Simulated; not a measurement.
CH4GaNO (SMILES N=[C](O)[GaH2])

```xyz
8

N     0.1888    1.4727   -0.5938
C     0.2216    0.4765    0.1899
O     0.7771    0.6265    1.4087
Ga   -0.4857   -1.3513   -0.1998
H    -0.2507    1.2387   -1.4788
H     1.0755    1.5494    1.4663
H    -1.1166   -1.4946   -1.6289
H    -0.4100   -2.5178    0.8364
```

Geometry: PBE0-D4/def2-TZVP.

Method: RKS PBE0-D4/def2-TZVPP.

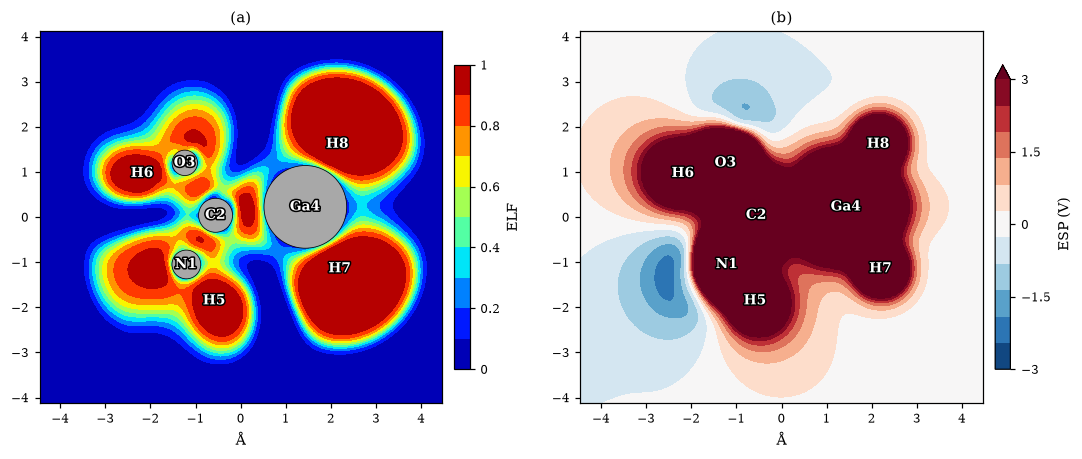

Figure 1. (a) ELF; (b) molecular electrostatic potential on the molecular plane. Grey discs cover the atomic cores in the ELF map.

Describe what can be read from this map.

- The section cuts through N, C, O, Ga and H sites.
- C–N (1.27 Å): the ELF peaks at about 0.90 between the atoms (a short, multiple covalent bond).
- C–O (1.35 Å): the ELF peaks at about 0.90 between the atoms; a shared but strongly polarised pair.
- C–Ga (2.00 Å): the ELF peaks at about 0.95 in the valence shell of C, 0.7 Å from its nucleus, and is about 0.60 at the midpoint.
- O–H (0.97 Å): the ELF climbs to about 1 towards the hydrogen, as it does in any bond to H; an ordinary covalent bond to hydrogen.
- N–H (1.02 Å): the ELF climbs to about 1 towards the hydrogen; a covalent bond by its length.
- The ELF also peaks beside N1 and O3, away from the bonds: lone-pair regions.
- In this plane, outside the dense part of the molecule, the potential is most negative (−2.2 V) near N1.

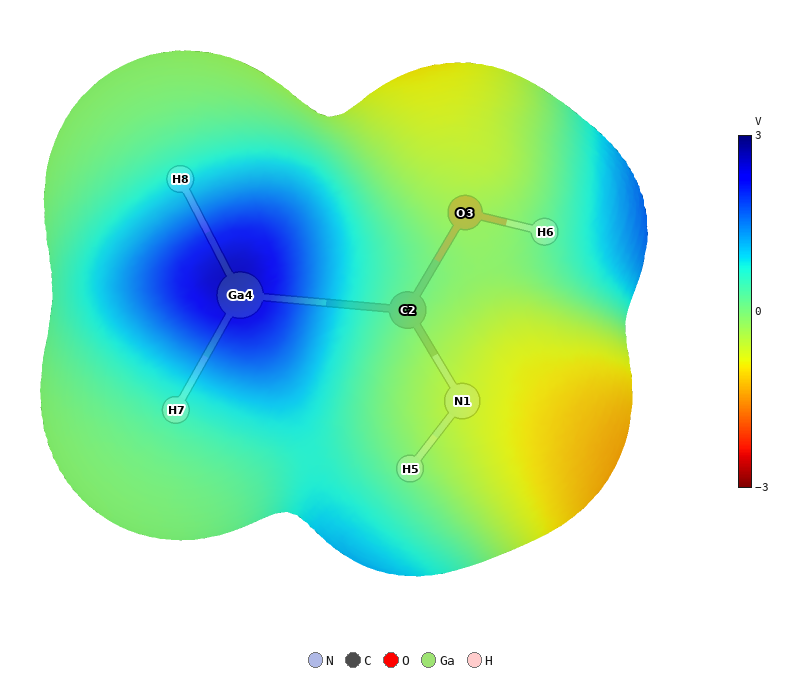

Figure 2. The electrostatic potential painted on the density surface at 0.001 e/bohr³, seen across its widest extent; the colour scale runs from red (negative) to blue (positive).

Which sites attract a positive test charge, and which a negative one?

A positive charge is drawn to the negative regions and a negative charge to the positive ones. The most negative region (about −1.4 V) lies over N1, the most positive (about +2.6 V) over Ga4. N1 is a likely acceptor of a hydrogen bond.

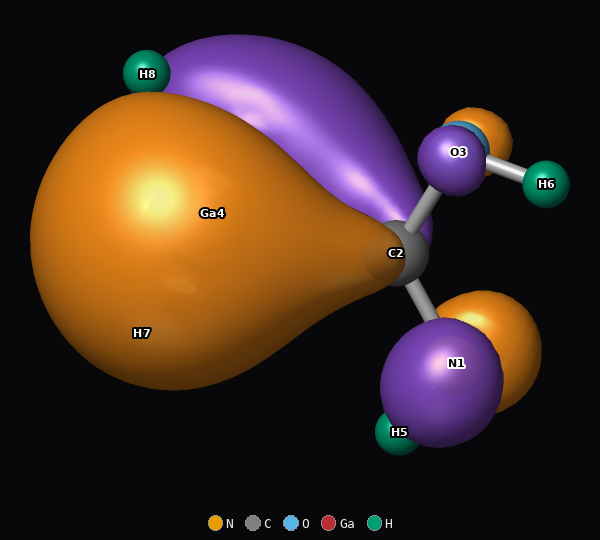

Figure 3. The LUMO at ±0.1 Å⁻³ᐟ² (orange and purple are the two phases), seen at a tilt.

What is the character of this orbital?

Its weight (Hirshfeld) is mainly on Ga4 (about 70 %), C2 (about 10 %) and N1 (about 10 %); it changes sign across the molecular plane (π type); π-antibonding (a node) across N1–C2. Its energy is −2.19 eV.

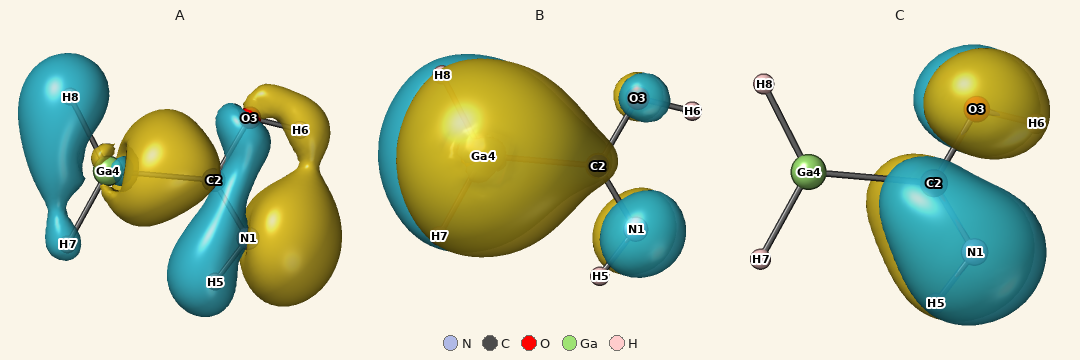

Figure 4. Three frontier orbitals at ±0.08 Å⁻³ᐟ² (yellow and cyan are the two phases), in no order.

Order the three orbitals by energy and name them.

C is the HOMO−1 (−8.08 eV). By Hirshfeld shares it lies mainly on N1 (about 45 %), O3 (about 30 %) and C2 (about 15 %); it changes sign across the molecular plane (π type); π-bonding across N1–C2; π-antibonding (a node) across C2–O3. A is the HOMO (−7.41 eV). It lies mainly on N1 (about 50 %), C2 (about 20 %) and Ga4 (about 15 %); it is symmetric in the molecular plane (an in-plane orbital: σ, lone-pair or in-plane π type). B is the LUMO (−2.19 eV). By Hirshfeld shares it lies mainly on Ga4 (about 70 %), C2 (about 10 %) and N1 (about 10 %); it changes sign across the molecular plane (π type); π-antibonding (a node) across N1–C2.

What is the HOMO–LUMO gap?

5.22 eV between the orbital energies.

Timing: the PBE0-D4/def2-TZVPP single point behind this (8 atoms in its input) took 3.6 s of wall time on 2 threads of Arm Neoverse V1. Command: `dft run in.yaml --threads 2 --pin off --events-out ev --progress --plain --max-ram 4352MiB`. The host was shared with other jobs. The program was a development build.
